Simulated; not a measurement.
```yaml
atoms:
  - { symbol: Si, position_ang: [-0.2119, 0.2001, -1.3382] }
  - { symbol: O, position_ang: [0.5831, 1.2985, 1.4773] }
  - { symbol: H, position_ang: [1.1579, 0.7652, -1.4844] }
  - { symbol: H, position_ang: [-0.6040, -0.3560, -2.6643] }
  - { symbol: H, position_ang: [-1.1475, 1.3180, -1.0349] }
  - { symbol: H, position_ang: [1.4340, 1.6572, 1.2134] }
  - { symbol: Si, position_ang: [-0.2809, -1.4463, 0.3274] }
  - { symbol: H, position_ang: [-0.0259, 2.0408, 1.4530] }
  - { symbol: H, position_ang: [1.0575, -1.6305, 0.9448] }
  - { symbol: H, position_ang: [-0.6893, -2.7500, -0.2703] }
  - { symbol: H, position_ang: [-1.2731, -1.0970, 1.3760] }
```

The product side of a reaction path; geometry: PBE0-D4/def2-TZVP.

All numbers below come from an electronic-structure code, RKS PBE0-D4/def2-TZVPP.

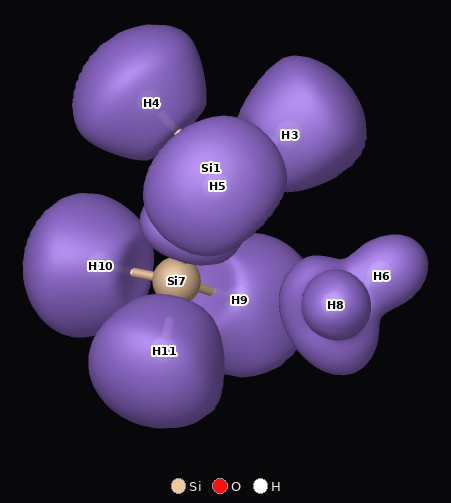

H₆Si₂···H₂O. Isosurface of the electron localisation function at 0.75 (purple), seen at an oblique angle. Core shells and regions of very low density are left out.

Identify the bonds, lone pairs and shells in this picture.

The surface consists of one region between bonded Si–Si atoms (shared pairs), six regions around hydrogen nuclei and one joined region spread over several atoms (H, O), in which their bonds and any lone pairs are merged.

Values along some short contacts:
Si7···O2 (3.10 Å): the ELF dips to about 0.05 between them. Si–Si (2.34 Å): the ELF peaks at about 1 between the atoms (localised, covalent bonding).

Cost: the PBE0-D4/def2-TZVPP run behind this (11 atoms in its input) took 3.1 s of wall time on 4 threads of Intel Xeon at 2.5 GHz. Launch command: `dft run in.yaml --threads 4 --pin off --events-out ev --progress --plain --max-ram 9574MiB`. The host was shared, and the program was a development build.
